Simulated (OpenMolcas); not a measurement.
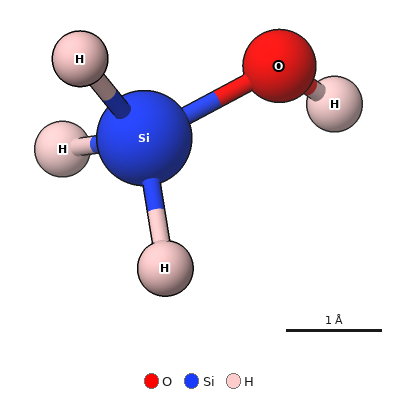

The input geometry (ball-and-stick view, seen at a tilt). Bond lengths as drawn: H–O 0.96 Å, H–Si 1.48 to 1.49 Å and O–Si 1.65 Å.

**Excited-state calculation of SiH$_{4}$O (part 1 of 2)**

System: SiH$_{4}$O, SMILES O[SiH3].
Method: CASSCF/aug-cc-pVDZ (OpenMolcas 26.06).

The geometry comes from this level: PBE0-D4/def2-TZVP.

The input:
```
* H4OSi CASSCF

&GATEWAY
  Coord
  6
  angstrom
  O        0.636700      -1.030300       0.419000
  Si      -0.035700       0.346500      -0.187000
  H        0.069100      -1.629200       0.904700
  H       -1.128300       0.045700      -1.152800
  H        1.060500       1.064900      -0.875600
  H       -0.602300       1.202400       0.891700
  Basis
  aug-cc-pVDZ
  Group
  NoSym
  RICD

&SEWARD

&RASSCF
  FileOrb
  $CurrDir/step1.ScfOrb
  Spin
  1
  Nactel
  4 0 0
  Inactive
  11
  Ras2
  5
  CIRoot
  5 5 1
  OrbListing
  Nothing
```

Machine: 1 thread of AMD EPYC (Zen 3), 192 GiB of memory available, shared host.

Run as:
```bash
export MOLCAS_MEM=1860
pymolcas step2.input > step2.log
```

Log:
```
--- Start Module: gateway ---

                                              &GATEWAY

                       available to each process: 1.9 GB of memory, 1 thread

++    Symmetry information:
      ---------------------

                    Character Table for C1

                             E
                    a        1  x, y, xy, Rz, z, xz, Ry, yz, Rx, I
--

++    Basis set information:
      ----------------------

      Basis set label: O.AUG-CC-PVDZ.........

      Electronic valence basis set:
      ------------------
      Associated Effective Charge   8.000000 au
      Associated Actual Charge      8.000000 au
      Nuclear Model: Point charge

      Shell  nPrim  nBasis  Cartesian Spherical Contaminant
         s      10       4        X
         p       5       3        X
         d       2       2                 X

      Basis set label: SI.AUG-CC-PVDZ.........

      Electronic valence basis set:
      ------------------
      Associated Effective Charge  14.000000 au
      Associated Actual Charge     14.000000 au
      Nuclear Model: Point charge

      Shell  nPrim  nBasis  Cartesian Spherical Contaminant
         s      13       5        X
         p       9       4        X
         d       2       2                 X

      Basis set label: H.AUG-CC-PVDZ.........

      Electronic valence basis set:
      ------------------
      Associated Effective Charge   1.000000 au
      Associated Actual Charge      1.000000 au
      Nuclear Model: Point charge

      Shell  nPrim  nBasis  Cartesian Spherical Contaminant
         s       5       3        X
         p       2       2        X
--

++    Molecular structure info:
      -------------------------

                    ************************************************
                    **** Cartesian Coordinates / bohr, angstrom ****
                    ************************************************

     Center  Label                x              y              z                     x              y              z
        1      O1               1.203189      -1.946985       0.791795              0.636700      -1.030300       0.419000
        2      SI2             -0.067463       0.654790      -0.353379             -0.035700       0.346500      -0.187000
        3      H3               0.130580      -3.078742       1.709635              0.069100      -1.629200       0.904700
        4      H4              -2.132178       0.086360      -2.178476             -1.128300       0.045700      -1.152800
        5      H5               2.004055       2.012369      -1.654644              1.060500       1.064900      -0.875600
        6      H6              -1.138182       2.272207       1.685069             -0.602300       1.202400       0.891700

                    ***************************************
                    *    InterNuclear Distances / bohr    *
                    ***************************************

               1 O1            2 SI2           3 H3            4 H4            5 H5            6 H6
    1 O1       0.000000
    2 SI2      3.113714        0.000000
    3 H3       1.809363        4.270188        0.000000
    4 H4       4.907308        2.813741        5.500487        0.000000
    5 H5       4.722599        2.797767        6.383392        4.592639        0.000000
    6 H6       4.907294        2.813849        5.499365        4.548948        4.592913        0.000000

                    *******************************************
                    *    InterNuclear Distances / angstrom    *
                    *******************************************

               1 O1            2 SI2           3 H3            4 H4            5 H5            6 H6
    1 O1       0.000000
    2 SI2      1.647706        0.000000
    3 H3       0.957473        2.259686        0.000000
    4 H4       2.596836        1.488968        2.910732        0.000000
    5 H5       2.499092        1.480514        3.377946        2.430320        0.000000
    6 H6       2.596828        1.489025        2.910138        2.407200        2.430465        0.000000

                    **************************************
                    *    Valence Bond Angles / degree    *
                    **************************************
                          Atom centers                 Phi
                      4 H4       2 SI2      5 H5       109.86
                      4 H4       2 SI2      6 H6       107.87
                      5 H5       2 SI2      6 H6       109.86
--

            Nuclear Potential Energy             64.75489176 au

--- Stop Module: gateway /rc=_RC_ALL_IS_WELL_ ---

--- Start Module: seward ---

                                              &SEWARD

                       available to each process: 1.9 GB of memory, 1 thread

               SEWARD will generate:
                  Multipole Moment integrals up to order  2
                  Kinetic Energy integrals
                  Nuclear Attraction integrals (point charge)
                  One-Electron Hamiltonian integrals
                  Velocity integrals
                  Orbital angular momentum around (  0.3377  -0.2400   0.0487 )
                  Velocity quadrupole around (  0.3377  -0.2400   0.0487 )
                  RI decomposed two-electron repulsion integrals stored Cholesky style
                   - acCD auxiliary basis
                   - CD Threshold:   1.00E-04

                   Integrals are discarded if absolute value <: 1.00E-14
                   Integral cutoff threshold is set to       <: 1.00E-16

            Nuclear Potential Energy             64.75489176 au

      Basis set specifications :
      Symmetry species         a
      Basis functions           86

--- Stop Module: seward /rc=_RC_ALL_IS_WELL_ ---
--- Module seward spent 1 second ---

--- Start Module: rasscf ---

                                              &RASSCF

                       available to each process: 1.9 GB of memory, 1 thread

      Header of the ONEINT file:
      --------------------------

      OrdInt status: non-squared

      Cartesian coordinates in angstrom:
      -----------------------------------------------------
      No.  Label        X            Y            Z
      -----------------------------------------------------
       1   O1         0.63670000  -1.03030000   0.41900000
       2   SI2       -0.03570000   0.34650000  -0.18700000
       3   H3         0.06910000  -1.62920000   0.90470000
       4   H4        -1.12830000   0.04570000  -1.15280000
       5   H5         1.06050000   1.06490000  -0.87560000
       6   H6        -0.60230000   1.20240000   0.89170000
      -----------------------------------------------------
      Nuclear repulsion energy =   64.75489176

++    Wave function specifications:
      -----------------------------

      Number of closed shell electrons          22
      Number of electrons in active shells       4
      Max number of holes in RAS1 space          0
      Max nr of electrons in RAS3 space          0
      Number of inactive orbitals               11
      Number of active orbitals                  5
      Number of secondary orbitals              70
      Spin quantum number                      0.0
      State symmetry                             1
--

++    Orbital specifications:
      -----------------------

      Symmetry species                           1
                                                 a
      Frozen orbitals                            0
      Inactive orbitals                         11
      Active orbitals                            5
      RAS1 orbitals                              0
      RAS2 orbitals                              5
      RAS3 orbitals                              0
      Secondary orbitals                        70
      Deleted orbitals                           0
      Number of basis functions                 86
--

++    CI expansion specifications:
      ----------------------------

      Number of CSFs                            50
      Number of spin combinations               55
      Number of determinants                   100
      Number of root(s) required                 5
      Root chosen for geometry opt.              5
      CI roots used                              1     2     3     4     5
      weights                                0.200 0.200 0.200 0.200 0.200
      highest root included in the CI            5
      max. size of the explicit Hamiltonian     50
--

++    Optimization specifications:
      ----------------------------

      RASSCF algorithm: LK RI/DF
      Maximum number of macro iterations       200
      Maximum number of SX iterations          100
      Threshold for RASSCF energy            1.000E-08
      Threshold for max MO rotation          1.000E-01
      Threshold for max BLB element          1.000E-04
      Level shift parameter                  5.000E-01
      Make Quasi-Newton update
--

      The MO-coefficients are taken from the file:
      step1.ScfOrb
      Title: SCF orbitals

      Total molecular charge    0.00

      ************************************************************************************************************************
      *                                            Wave function control section                                             *
      ************************************************************************************************************************

                                         RASSCF iterations: Energy and convergence statistics
                                         ----------------------------------------------------
```
